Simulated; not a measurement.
**Run report: SiNH₃O, geometry relaxation**

System: SiNH₃O.
Method: PBE0/def2-SVP, RKS.

Figures and captions count atoms from 1; the log counts them from 0 in places.

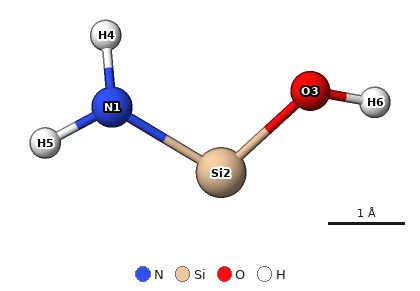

*The starting structure (ball-and-stick view, seen on its broad side; atoms are numbered from 1 in the order of the input).*

Key numbers:

```json
{"quantity": "outcome", "value": "converged"}
{"quantity": "total energy", "value": "−420.855806 hartree"}
{"quantity": "basis functions", "value": "61"}
{"quantity": "largest force", "value": "0.009 eV/Å"}
{"quantity": "SCF solution under orbital rotations", "value": "stable"}
{"quantity": "dipole moment", "value": "0.70 D"}
{"quantity": "hardware", "value": "1 thread of Arm Neoverse V1, 24 GiB of memory available, shared host"}
{"quantity": "wall time", "value": "14 s"}
{"quantity": "peak memory", "value": "0.13 GiB"}
```

Input file:
```yaml
crystal:
  periodic: [false, false, false]
  atoms:
    - {symbol: "N", position_ang: [-0.498000, 1.267000, 0.129300]}
    - {symbol: Si, position_ang: [0.096000, -0.243600, -0.376000]}
    - {symbol: O, position_ang: [1.641600, -0.288300, 0.202600]}
    - {symbol: H, position_ang: [0.071200, 2.094000, 0.065100]}
    - {symbol: H, position_ang: [-1.483600, 1.467400, 0.110500]}
    - {symbol: H, position_ang: [2.250900, -0.848000, -0.280900]}
basis:
  gaussian:
    orbitals: def2-SVP
hamiltonian:
  xc: {name: PBE0}
relax: {}
```

Launched with:
```bash
dft run job.yaml --threads 1 --pin off --max-ram 3480MiB --events-out events.jsonl --progress --plain --runs-dir runs
```

The program's output:
```
The last accepted step is kept in runs//last_step.txt (removed where the run ends without a failure and the disk answers)
Functional definition: PBE0
  name "PBE0"
  parameter a = 0.25
  parameter kappa = 0.804
  parameter beta = 0.06672455060314922
  exchange = (1 - a)*pbe_x(kappa = kappa, mu = beta*pi^2/3) + a*exact_x
  correlation = pbe_c(beta = beta)
636 factors; integrals over basis functions are off by at most 4.8e-4 eV
mean field evaluation 1: about -11443.3965 eV, gradient 6.7e1 eV
mean field evaluation 2: about -11428.9400 eV, gradient 1.0e2 eV
mean field evaluation 4: about -11451.7600 eV, gradient 1.8e0 eV
mean field evaluation 8: about -11451.7690 eV, gradient 2.0e-2 eV
mean field -11451.76898993 eV, -420.8447480920 hartree, gradient 3.7e-5 eV, S^2 0.000000; 0 other end points of the search recorded, 0 dependent functions left out
the calculation of the forces begins
reference -11451.76901208 eV, -420.8447489062 hartree; 16, 16 occupied and 45, 45 virtual orbitals, 636 factors
relax step   1: F+E_penalty+E_count = -11451.76898993 eV  Δ(F+E_penalty+E_count) = +0.000e0 eV  max|allowed force component| = 1.330e0 eV/Å  Δτ_max = 0.0000 Å  (23 SCF iters, accepted)
these checks for a lower state are left out or cut short: starts, cluster_reference, orbital_swaps, neighbouring_geometries, increment
636 factors; integrals over basis functions are off by at most 5.0e-4 eV
mean field evaluation 16: about -11451.9847 eV, gradient 8.1e-1 eV
mean field -11451.99075952 eV, -420.8528979743 hartree, gradient 1.4e-5 eV, S^2 0.000000; 0 other end points of the search recorded, 0 dependent functions left out
the calculation of the forces begins
reference -11451.99078199 eV, -420.8528988000 hartree; 16, 16 occupied and 45, 45 virtual orbitals, 636 factors
relax step   2: F+E_penalty+E_count = -11451.99075952 eV  Δ(F+E_penalty+E_count) = -2.218e-1 eV  max|allowed force component| = 1.140e0 eV/Å  Δτ_max = 0.1956 Å  (28 SCF iters, accepted)
these checks for a lower state are left out or cut short: starts, cluster_reference, orbital_swaps, neighbouring_geometries, increment
636 factors; integrals over basis functions are off by at most 5.1e-4 eV
mean field -11451.98452005 eV, -420.8526686778 hartree, gradient 1.4e-5 eV, S^2 0.000000; 0 other end points of the search recorded, 0 dependent functions left out
the calculation of the forces begins
reference -11451.98454249 eV, -420.8526695027 hartree; 16, 16 occupied and 45, 45 virtual orbitals, 636 factors
relax step   3: F+E_penalty+E_count = -11451.98452005 eV  Δ(F+E_penalty+E_count) = +6.239e-3 eV  max|allowed force component| = 2.031e0 eV/Å  Δτ_max = 0.1949 Å  (28 SCF iters, rejected (line search))
these checks for a lower state are left out or cut short: starts, cluster_reference, orbital_swaps, neighbouring_geometries, increment
636 factors; integrals over basis functions are off by at most 5.0e-4 eV
mean field evaluation 32: about -11452.0468 eV, gradient 1.4e-5 eV
mean field -11452.04677551 eV, -420.8549565240 hartree, gradient 1.4e-5 eV, S^2 0.000000; 0 other end points of the search recorded, 0 dependent functions left out
the calculation of the forces begins
reference -11452.04679797 eV, -420.8549573493 hartree; 16, 16 occupied and 45, 45 virtual orbitals, 636 factors
relax step   4: F+E_penalty+E_count = -11452.04677551 eV  Δ(F+E_penalty+E_count) = -5.602e-2 eV  max|allowed force component| = 3.807e-1 eV/Å  Δτ_max = 0.0974 Å  (28 SCF iters, accepted)
these checks for a lower state are left out or cut short: starts, cluster_reference, orbital_swaps, neighbouring_geometries, increment
636 factors; integrals over basis functions are off by at most 4.8e-4 eV
mean field -11452.04216863 eV, -420.8547872243 hartree, gradient 1.5e-5 eV, S^2 0.000000; 0 other end points of the search recorded, 0 dependent functions left out
the calculation of the forces begins
reference -11452.04219092 eV, -420.8547880434 hartree; 16, 16 occupied and 45, 45 virtual orbitals, 636 factors
relax step   5: F+E_penalty+E_count = -11452.04216863 eV  Δ(F+E_penalty+E_count) = +4.607e-3 eV  max|allowed force component| = 7.238e-1 eV/Å  Δτ_max = 0.0999 Å  (28 SCF iters, rejected (line search))
these checks for a lower state are left out or cut short: starts, cluster_reference, orbital_swaps, neighbouring_geometries, increment
636 factors; integrals over basis functions are off by at most 5.0e-4 eV
mean field -11452.06474480 eV, -420.8556168832 hartree, gradient 3.7e-5 eV, S^2 0.000000; 0 other end points of the search recorded, 0 dependent functions left out
the calculation of the forces begins
reference -11452.06476718 eV, -420.8556177054 hartree; 16, 16 occupied and 45, 45 virtual orbitals, 636 factors
relax step   6: F+E_penalty+E_count = -11452.06474480 eV  Δ(F+E_penalty+E_count) = -1.797e-2 eV  max|allowed force component| = 2.073e-1 eV/Å  Δτ_max = 0.0500 Å  (23 SCF iters, accepted)
these checks for a lower state are left out or cut short: starts, cluster_reference, orbital_swaps, neighbouring_geometries, increment
636 factors; integrals over basis functions are off by at most 5.0e-4 eV
mean field -11452.06847549 eV, -420.8557539836 hartree, gradient 3.9e-5 eV, S^2 0.000000; 0 other end points of the search recorded, 0 dependent functions left out
the calculation of the forces begins
reference -11452.06849782 eV, -420.8557548041 hartree; 16, 16 occupied and 45, 45 virtual orbitals, 636 factors
relax step   7: F+E_penalty+E_count = -11452.06847549 eV  Δ(F+E_penalty+E_count) = -3.731e-3 eV  max|allowed force component| = 8.714e-2 eV/Å  Δτ_max = 0.0435 Å  (23 SCF iters, accepted)
these checks for a lower state are left out or cut short: starts, cluster_reference, orbital_swaps, neighbouring_geometries, increment
636 factors; integrals over basis functions are off by at most 5.0e-4 eV
mean field -11452.06986395 eV, -420.8558050084 hartree, gradient 1.6e-5 eV, S^2 0.000000; 0 other end points of the search recorded, 0 dependent functions left out
the calculation of the forces begins
reference -11452.06988626 eV, -420.8558058282 hartree; 16, 16 occupied and 45, 45 virtual orbitals, 636 factors
relax step   8: F+E_penalty+E_count = -11452.06986395 eV  Δ(F+E_penalty+E_count) = -1.388e-3 eV  max|allowed force component| = 7.058e-3 eV/Å  Δτ_max = 0.0224 Å  (23 SCF iters, accepted)
636 factors; integrals over basis functions are off by at most 5.0e-4 eV
mean field evaluation 64: about -11452.0697 eV, gradient 2.5e-1 eV
```

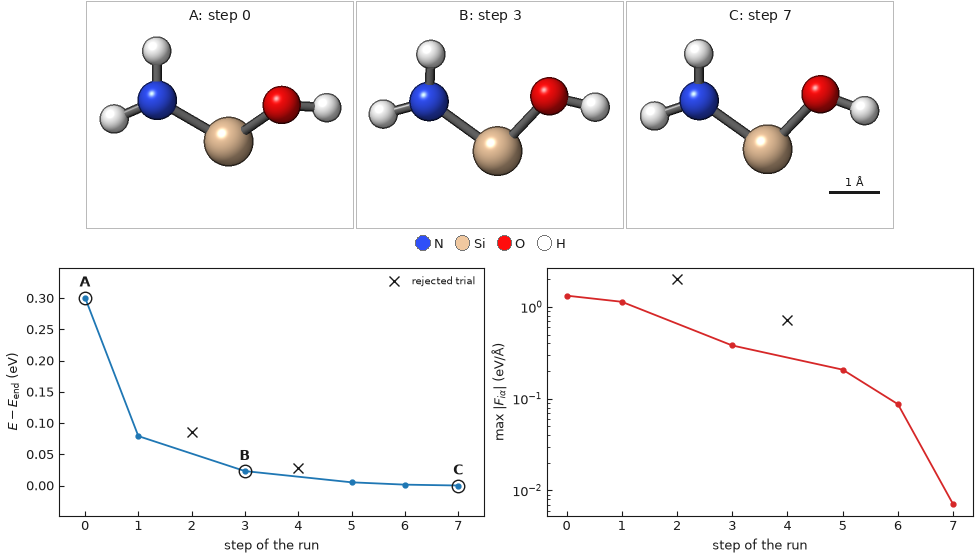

*Frames of the relaxation (ball-and-stick view, seen at a tilt) above the curves, on which the letters mark them (the first geometry is step 0 here and step 1 in the log).*

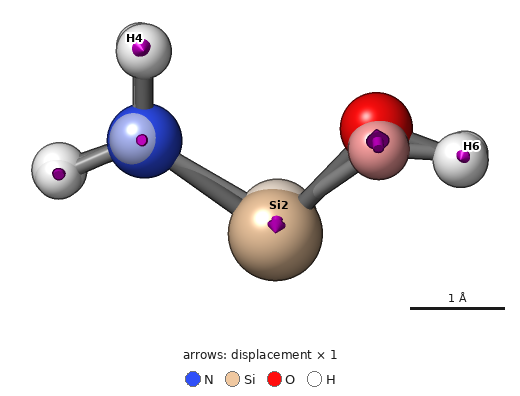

*Start (faint) and end (solid) with the displacements as pink arrows, at true length (ball-and-stick view, seen at a tilt). The two geometries are laid on each other by the best rigid fit.*

The energy falls by 0.301 eV in 7 geometry steps. The largest force component goes from 1.3 to 0.0071 eV/Å. The line search rejected the trial steps at points 2, 4 (counted from 0) and went back. The atom that moves furthest after the best rigid fit is O3 (0.32 Å). By element the largest moves are O 0.32 Å, H 0.21 Å, Si 0.19 Å, N 0.09 Å. Distances before and after: Si2–O3 1.651 → 1.685 Å, N1–Si2 1.700 → 1.714 Å, N1–H4 1.006 → 1.017 Å, N1–H5 1.006 → 1.013 Å. Among the angles that change: N1–Si2–O3 104.3° → 97.0°, Si2–N1–H4 120.9° → 124.2°, Si2–O3–H6 115.7° → 113.3°. (Atoms are counted from 1 in the order of the input.)

```
mean field -11452.06986395 eV, -420.8558050084 hartree, gradient 1.6e-5 eV, S^2 0.000000; 1 other end points of the search recorded, 0 dependent functions left out
the calculation of the forces begins
reference -11452.06988626 eV, -420.8558058282 hartree; 16, 16 occupied and 45, 45 virtual orbitals, 636 factors
Total energy: -11452.06988626 eV, -420.8558058282 hartree
Atom 0 at    -0.494536     1.242891     0.043624 Å, force     0.005757     0.006374     0.001098 eV/Å
Atom 1 at     0.025317    -0.364000    -0.249064 Å, force     0.007058    -0.001643    -0.001511 eV/Å
Atom 2 at     1.675150    -0.086495    -0.049074 Å, force    -0.006131     0.005066     0.000487 eV/Å
Atom 3 at     0.130386     2.015680     0.260092 Å, force    -0.003590    -0.006292    -0.002488 eV/Å
Atom 4 at    -1.469641     1.516394     0.014975 Å, force    -0.004928     0.002152     0.002112 eV/Å
Atom 5 at     2.211425    -0.875970    -0.169953 Å, force     0.001834    -0.005657     0.000302 eV/Å
Dipole moment:    -0.002240     0.143507     0.029167 e Å
```

Trajectory as extended XYZ (Å, eV, eV/Å), 8 frames, from step=1 to step=8:
```
6
Properties=species:S:1:pos:R:3:forces:R:3 step=1 energy=-11451.76899
N    -0.4980    1.2670    0.1293    0.3715   0.0981   0.0205
Si    0.0960   -0.2436   -0.3760   -1.0467  -1.3301  -0.5113
O     1.6416   -0.2883    0.2026    0.7317   0.9054   0.1922
H     0.0712    2.0940    0.0651    0.2578   0.5441   0.4764
H    -1.4836    1.4674    0.1105   -0.3473   0.0915  -0.1791
H     2.2509   -0.8480   -0.2809    0.0330  -0.3091   0.0014
6
Properties=species:S:1:pos:R:3:forces:R:3 step=2 energy=-11451.99076
N    -0.5114    1.2506    0.0955    0.5690   0.3165  -0.1404
Si    0.0498   -0.3244   -0.2930    0.0115  -0.2097   0.1226
O     1.6872   -0.1354    0.0894    0.6101  -0.9591  -0.7609
H     0.1191    2.0588    0.1852   -0.4137  -0.3564   0.1754
H    -1.4924    1.4977    0.0268    0.0542   0.0687  -0.0224
H     2.2257   -0.8988   -0.2532   -0.8311   1.1399   0.6256
6
Properties=species:S:1:pos:R:3:forces:R:3 step=3 energy=-11451.98452 accepted=F
N    -0.5013    1.2437    0.0291    0.5103   0.2429   0.2458
Si    0.0255   -0.3826   -0.2086    0.6112   0.7082   0.0293
O     1.7028   -0.0346   -0.0766    0.1132  -2.0309  -0.2077
H     0.1396    2.0119    0.3096   -0.6198  -0.6453  -0.3567
H    -1.4768    1.5171   -0.0265    0.0760   0.0631   0.0820
H     2.1883   -0.9071   -0.1764   -0.6909   1.6621   0.2073
6
Properties=species:S:1:pos:R:3:forces:R:3 step=4 energy=-11452.04678
N    -0.5065    1.2285    0.0476   -0.1049   0.0009  -0.0514
Si   -0.0008   -0.3951   -0.2490    0.3502   0.3807   0.1264
O     1.6536   -0.1092    0.0289   -0.3790   0.0533  -0.1622
H     0.1541    1.9827    0.2334   -0.0315  -0.1096   0.0282
H    -1.4691    1.5635    0.0142    0.2439  -0.2202  -0.0043
H     2.2468   -0.8220   -0.2245   -0.0787  -0.1052   0.0634
6
Properties=species:S:1:pos:R:3:forces:R:3 step=5 energy=-11452.04217 accepted=F
N    -0.4940    1.2480    0.0547    0.1478  -0.7238  -0.0415
Si    0.0088   -0.3855   -0.1646   -0.0183   0.2930  -0.1372
O     1.6611   -0.0781   -0.0658    0.0486  -0.0164   0.0510
H     0.1411    1.9890    0.3182    0.0752   0.2949  -0.0686
H    -1.4530    1.5248   -0.0757   -0.2634   0.2140   0.1308
H     2.2141   -0.8497   -0.2162    0.0101  -0.0617   0.0656
6
Properties=species:S:1:pos:R:3:forces:R:3 step=6 energy=-11452.06474
N    -0.5019    1.2394    0.0464   -0.0030  -0.0809  -0.0381
Si    0.0171   -0.3751   -0.2517    0.1246   0.2073   0.0662
O     1.6687   -0.0973   -0.0105   -0.1580   0.0088  -0.0865
H     0.1399    2.0046    0.2457   -0.0381  -0.0419   0.0187
H    -1.4737    1.5354    0.0167    0.1351  -0.0818  -0.0022
H     2.2280   -0.8584   -0.1959   -0.0607  -0.0114   0.0418
6
Properties=species:S:1:pos:R:3:forces:R:3 step=7 energy=-11452.06848
N    -0.4919    1.2431    0.0491   -0.0569  -0.0584  -0.0140
Si    0.0226   -0.3697   -0.2299    0.0290   0.0871  -0.0208
O     1.6741   -0.0855   -0.0520   -0.0004  -0.0333   0.0030
H     0.1286    2.0170    0.2724    0.0129  -0.0015  -0.0267
H    -1.4662    1.5170   -0.0071    0.0113   0.0082   0.0391
H     2.2109   -0.8734   -0.1819    0.0041  -0.0021   0.0193
6
Properties=species:S:1:pos:R:3:forces:R:3 step=8 energy=-11452.06986
N    -0.4945    1.2429    0.0436    0.0058   0.0064   0.0011
Si    0.0253   -0.3640   -0.2491    0.0071  -0.0016  -0.0015
O     1.6751   -0.0865   -0.0491   -0.0061   0.0051   0.0005
H     0.1304    2.0157    0.2601   -0.0036  -0.0063  -0.0025
H    -1.4696    1.5164    0.0150   -0.0049   0.0022   0.0021
H     2.2114   -0.8760   -0.1700    0.0018  -0.0057   0.0003
```
